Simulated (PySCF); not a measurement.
**C₂N₂: single-point calculation**

C₂N₂ (bisisocyanide), computed with SCS-MP2/cc-pVTZ, RHF (PySCF 2.14.0).

The geometry comes from this level: GFN2-xTB.

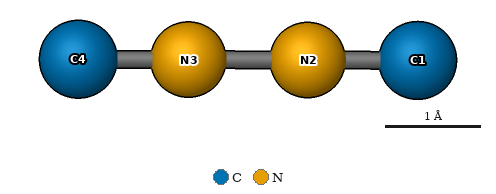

Figure 1. The structure (ball-and-stick view, seen on its broad side; atoms are numbered from 1 in the order of the input). Bond lengths as drawn: C–N 1.17 Å and N–N 1.27 Å.

Input file (run.py):
```python
# bisisocyanide
from pyscf import gto, mp

system = gto.Mole()
system.atom = 'geometry.xyz'
system.verbose = 3
system.basis = 'cc-pvtz'
system.max_memory = 1860
system.build()

mf = system.RHF()
mf.conv_tol = 1e-10
mf.kernel()
if not mf.converged:
    mf = mf.newton().run(mf.mo_coeff, mf.mo_occ)

pt = mp.MP2(mf, frozen=4).run()
e_final = mf.e_tot + 1.2 * pt.e_corr_os + pt.e_corr_ss / 3
print('E(%s) = %.9f' % ('SCS-MP2', e_final))
```

File geometry.xyz:
```
4

C     -0.609790     1.674090     0.264450
N     -0.214360     0.588630     0.092920
N      0.214160    -0.588700    -0.093000
C      0.609980    -1.674030    -0.264370
```

Hardware: 1 thread of AMD EPYC (Zen 5), 32 GiB of memory available, shared host.

Launched with:
```bash
OMP_NUM_THREADS=1 python run.py
```

Output:
```
converged SCF energy = -184.549778100167
E(RMP2) = -185.192251565764  E_corr = -0.642473465597024
E(SCS-RMP2) = -185.177669638643  E_corr = -0.627891538475905
E(SCS-MP2) = -185.177669639
```

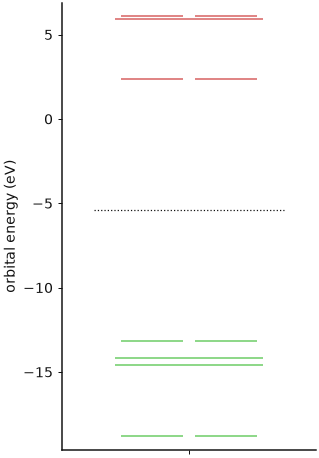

Figure 2. Orbital energies near the frontier (SCF reference); the dotted line parts filled from empty levels, and levels within 0.02 eV of each other stand side by side. Highest filled −13.19 eV, lowest empty 2.38 eV, 15.57 eV apart.

Key numbers:

```tsv
quantity	value
outcome	converged
total energy	−185.177670 hartree
SCF energy	−184.549778 hartree
correlation energy	−0.627892 hartree
basis functions	120
HOMO of the SCF reference	−13.19 eV
LUMO of the SCF reference	2.38 eV
wall time	2.2 s
peak memory	0.38 GiB
```
